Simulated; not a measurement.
# FeCo/LiF/NiAl: predicting the conductance of a thicker barrier

**Method.** Plane waves with PAW datasets, PBE. Interfaces are relaxed in a short slab (with D3(BJ) where the barrier is layered), set between ideal electrode layers that go on as semi-infinite leads, and the zero-bias conductance G at 300 K comes from T(E) on a typed mesh. The error is the largest of the program's estimates from energy step, mesh, the leads' potential steps and neutrality; its separate bound for narrow resonances between the energies solved isn't counted and can be far larger. The lower electrode is FeCo (B2 001), the upper NiAl (B2 001) and the barrier LiF (rock salt 001), on a net of side 2.878 Å; d is the distance between the electrodes' last planes. The runs are spin-polarised, with magnetic electrodes parallel.

What is known so far:

```
planes in the barrier  d (Å)  G (S/m²)  error (%)  lead step (meV)
                    2   7.16   2.33e12         31               18
                    3   9.37   1.17e11         74               18
```

**Question.** A further run has 4 planes, d = 11.58 Å. Fit G ∝ exp(−βd) to the rows shown and predict its conductance.

**Worked fit.** Through two points, β = ln(2.33e12 / 1.17e11) / (9.37 − 7.16) = 2.99 / 2.21 = 1.351 Å⁻¹. From the last point shown, G = 1.17e11 × exp(−1.351 × 2.21) = 5.93e9 S/m².

**The withheld run.** The run gave 6.13e9 S/m², with an error estimate of 107 % and a lead step of 18 meV. The prediction is 0.967 times that, a miss under 10 %.

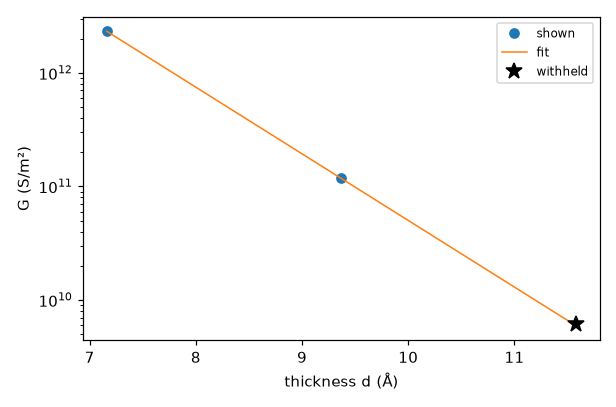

Fit and withheld run.

**Limits.** The interfaces are ideal, one cell wide, strained to a common net and relaxed from one registry with their symmetry kept. PBE's gaps are too small, so true decay constants are likely larger where the Fermi level lies deep in a gap. No spin-orbit coupling, phonons, disorder or image charges enter. The rows shown are chosen by tests on error estimates (under 100 to 120 %), lead steps (under 150 meV, though the program warns over 25), intact interfaces and, for fits, a steady trend in the rows shown; the data set holds 414 series of this kind, and not all pass.

Wall times in the study that this comes from, which may hold more runs than are used here (cutoff 420 eV), all on 4 threads of Arm Neoverse V1, shared host:

| run | level | formula | atoms | k-mesh | wall time |
| --- | --- | --- | --- | --- | --- |
| cell relaxation | PBE, spin-polarised | FeCo | 2 | 12×12×11 | 20 s |
| cell relaxation | PBE | AlNi | 2 | 12×12×11 | 5.1 s |
| relaxation of atoms | PBE, spin-polarised | Li2AlFeCoNiF2 | 16 | 8×8×1 | 7.1 min |
| SCF and transmission | PBE, spin-polarised | Li2Al8Fe8Co7Ni7F2 | 34 | 10×10×1 | 17 min |
| SCF and transmission | PBE, spin-polarised | Li3Al8Fe8Co7Ni7F3 | 36 | 10×10×1 | 18 min |
| SCF and transmission | PBE, spin-polarised | Li4Al8Fe8Co7Ni7F4 | 38 | 10×10×1 | 19 min |

[Logs are printed without paths, hosts, clocks, repeated set-up lines and the standing remarks that a program may print on its own settings, such as how far it seeks lower states.]
